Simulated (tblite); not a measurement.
```xyz
17
charge 1, multiplicity 1
C    -2.6989   -0.1798    0.2633
C    -1.7118    0.6757    0.0734
C    -0.4629    0.7049    0.9080
P     0.9739    0.2317   -0.1193
C     0.7008   -1.4527   -0.7223
P     2.8185    0.3328    1.0117
H    -2.6712   -0.9249    1.0414
H    -3.5892   -0.1520   -0.3395
H    -1.7715    1.4272   -0.7026
H    -0.2880    1.7076    1.3118
H    -0.5238   -0.0006    1.7431
H     0.8898    1.0376   -1.2465
H     1.4338   -1.7066   -1.4878
H    -0.3040   -1.5338   -1.1390
H     0.8039   -2.1495    0.1114
H     2.7983    1.7338    1.0147
H     3.5953    0.2605   -0.1519
```

Describe the molecule in this file.

The species is C₄H₁₁P₂⁺. SMILES: `C=CC[P@H+](C)P`. It has no ring. Among its groups: alkene. This geometry has C1 symmetry. Coordination: 2 C trigonal planar; 2 C tetrahedral; 1 P tetrahedral; 1 P trigonal pyramidal.

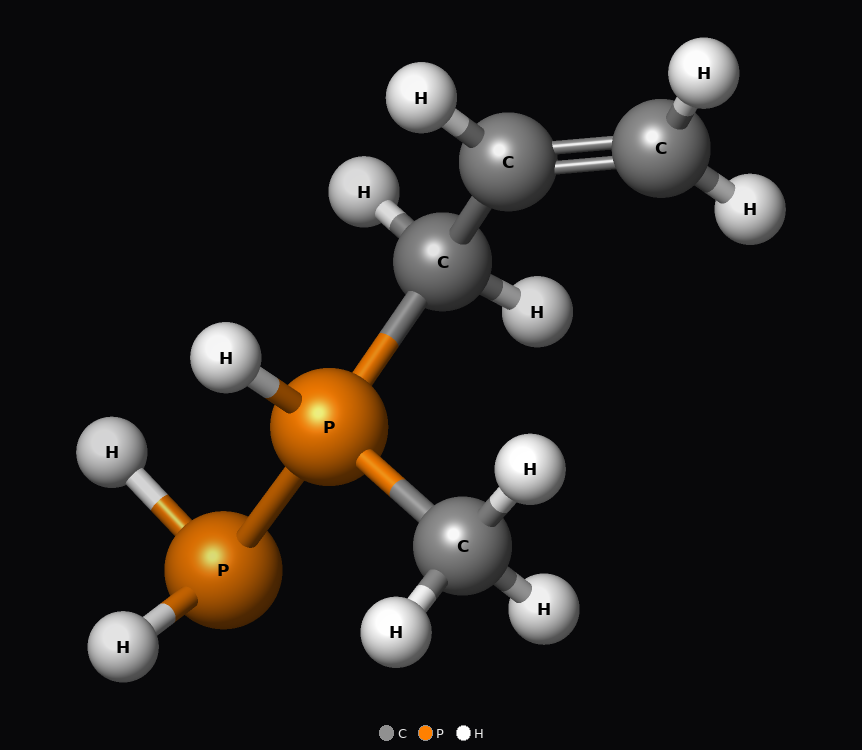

The picture comes from a calculation with tblite.

The GFN2-xTB harmonic vibrations run behind this (17 atoms in its input) took 0.44 s (wall time) on one thread of Arm Neoverse V2, with a peak memory of 0.18 GiB. The host was shared with other jobs, which can slow a run.
